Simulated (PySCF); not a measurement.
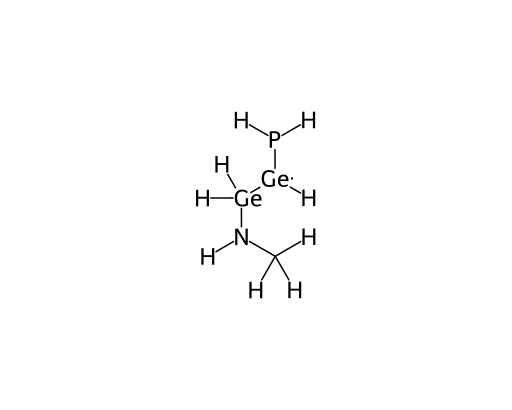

2D structure. Charge 0, doublet.

**Transcribe the drawing into SMILES.**

C[NH][GeH2][GeH][PH2]

**What is the molecular formula?**

CH9Ge2NP.

**An optimisation with GFN2-xTB gave a structure of which point group?**

C1. Other conformers may differ.

More results for the same structure follow; atom numbers are the same in all pictures, views and colours differ. Computed geometry: GFN2-xTB optimisation. No frequency run is at hand to confirm it as a minimum.

Spin distribution

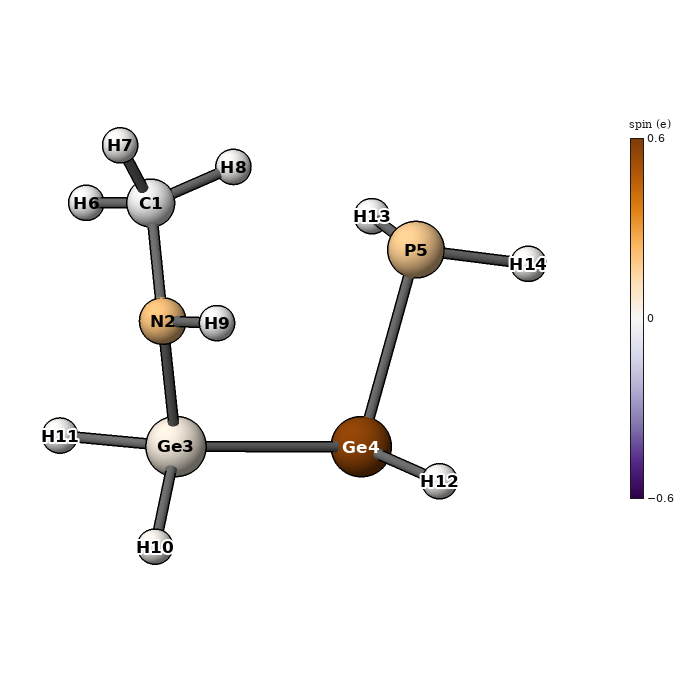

Atoms are coloured by their Mulliken spin populations. No frequency run is at hand to confirm it as a minimum. Properties computed with UKS B3LYP, def2-TZVP-core on Ge, pcH-1 on C H N P, non-relativistic (PySCF 2.14.0).

Give the Mulliken spin populations atom by atom.

```tsv
atom	value (e)
C1	−0.01
N2	0.20
Ge3	0.04
Ge4	0.55
P5	0.17
H6	0.00
H7	0.01
H8	0.01
H9	−0.01
H10	0.02
H11	0.01
H12	0.01
H13	0.00
H14	0.01
```

Electronic properties

No frequency run is at hand to confirm it as a minimum. Level of theory: UKS B3LYP, def2-TZVP-core on Ge, pcH-1 on C H N P, non-relativistic (PySCF 2.14.0).

**What is the ⟨S²⟩ of the determinant?**

0.756.

**Estimate the isotropic g value.**

2.01685.

Quadrupole coupling

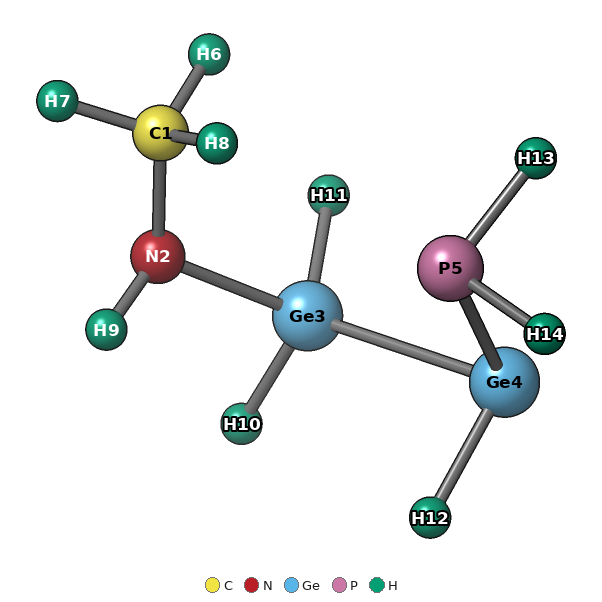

No frequency run is at hand to confirm it as a minimum. Electric field gradients from the ground-state density, UKS B3LYP, def2-TZVP-core on Ge, pcH-1 on C H N P, non-relativistic (PySCF 2.14.0), non-relativistic apart from any core potentials.

Give the largest field-gradient component, the quadrupole coupling constant and the asymmetry for 14N at N2 (Q = 20.44 mb), 73Ge at Ge3 (Q = −196 mb), 73Ge at Ge4 (Q = −196 mb), 2H at H6 (Q = 2.86 mb), 2H at H7 (Q = 2.86 mb).

```tsv
atom	V_zz (a.u.)	e²qQ/h (MHz)	η
N2	−0.815	−3.92	0.36
Ge3	0.849	−39.1	0.34
Ge4	1.204	−55.5	0.84
H6	0.296	0.199	0.07
H7	0.294	0.198	0.06
```

Mulliken values depend strongly on the basis set. The geometry is semi-empirical. Around Ge, P such bond lengths and angles can be off by a tenth of an ångström or more and by several degrees, and values that hang on the shape move with them.

Time and hardware: the PySCF run behind this (14 atoms in its input) took 7.9 min of wall time on one thread of Arm Neoverse V2, with a peak memory of 1.4 GiB. The host was shared with other jobs, which can slow a run.
